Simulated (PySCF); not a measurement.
At₂ (charge +1, doublet)

```xyz
2

At    0.0000    0.0000   -1.3990
At    0.0000    0.0000    1.3990
```

Core potentials replace the inner electrons of At.

The calculation used PySCF, PBE0/def2-SVP, non-relativistic Hamiltonian with scalar-relativistic core potentials where named, at a bond length of 2.798 Å.

Question: What can the converged electron density, electron localisation function and spin density tell about the bonding?

Answer: At–At (2.80 Å): ρ is about 0.44 e/Å³ halfway; the ELF reaches about 0.55 near the midpoint.
The unpaired spin (1 electron) lies mostly on At1 (about 0.5) and At2 (about 0.5), in electrons by Hirshfeld's partition.

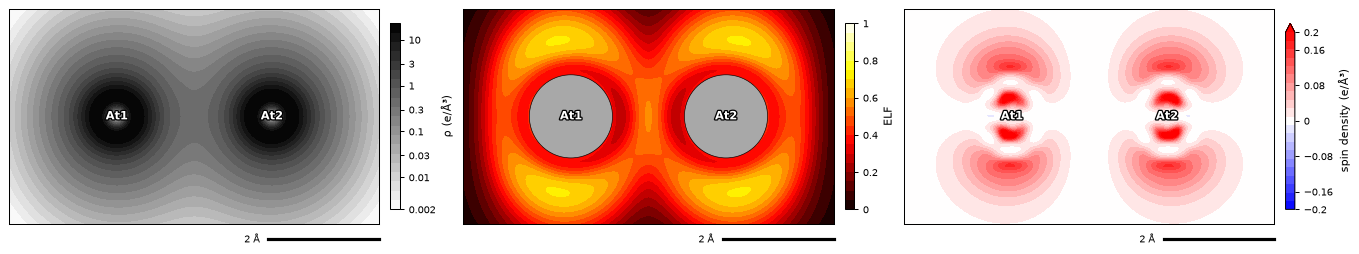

Computed electron density, electron localisation function and spin density on a plane that holds the molecular axis, in this order. Grey discs cover the atomic cores in the ELF map. 
